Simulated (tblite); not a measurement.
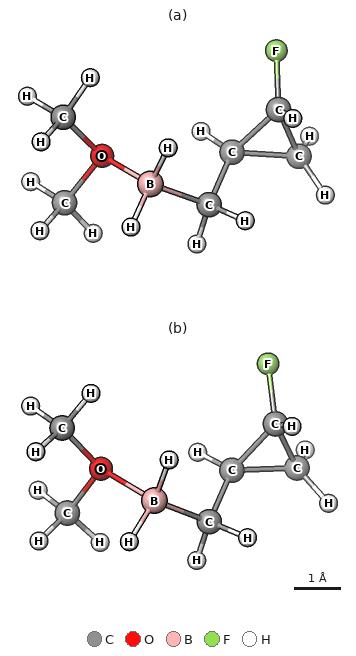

The structure of C6H14BFO before (top) and after (bottom) a relaxation, at one scale.

A ball-and-stick model, seen at a tilt.

These are results of GFN2-xTB geometry optimisation, gas phase in tblite 0.8.0, not measurements. 

Describe what moved and what it gained.

Answer. After 80 geometry steps the energy has fallen by 60.2 kJ/mol. An H atom moves most after the best rigid fit: 0.23 Å. Largest moves by element: H 0.23 Å, B 0.20 Å, F 0.19 Å, C 0.12 Å, O 0.07 Å. Some distances before and after: B–O 1.507 → 1.676 Å, C–H 1.124 → 1.084 Å, C–O 1.441 → 1.414 Å, C–C 1.515 → 1.490 Å. Bond angles that change, for instance: F–C–H 120.5° → 109.9°, H–C–H 121.9° → 114.3°, O–B–H 110.6° → 103.5°.

Timing: the GFN2-xTB geometry optimisation behind this (23 atoms in its input) took 0.99 s of wall time on one thread of Arm Neoverse N1, with a peak memory of 0.18 GiB. The host was shared with other jobs, which can slow a run.
